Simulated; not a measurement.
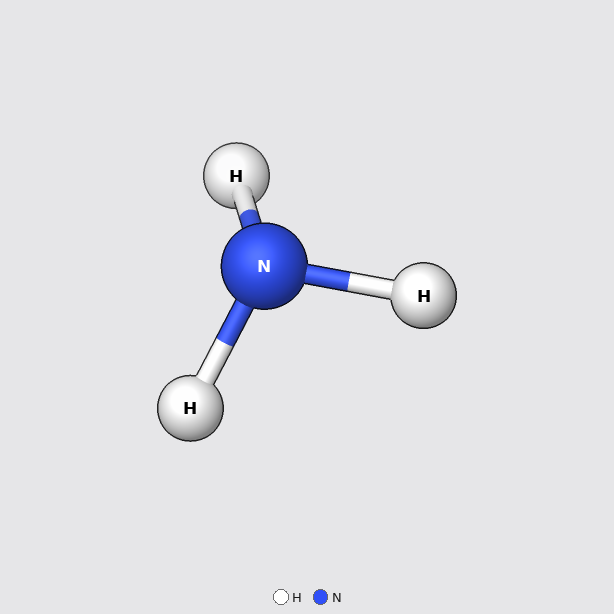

The geometry was computed by an optimisation with PBE0-D4/def2-TZVP. Properties computed with RKS PBE0-D4/def2-TZVP.

Give the dipole moment at this level.

1.69 D.

What is the harmonic zero-point energy?

90.5 kJ/mol.

The PBE0-D4/def2-TZVP vibrational analysis behind this (4 atoms in its input) needed 1.8 s (wall time) on 8 threads of Arm Neoverse V1. The host was shared, and the program was a development build.
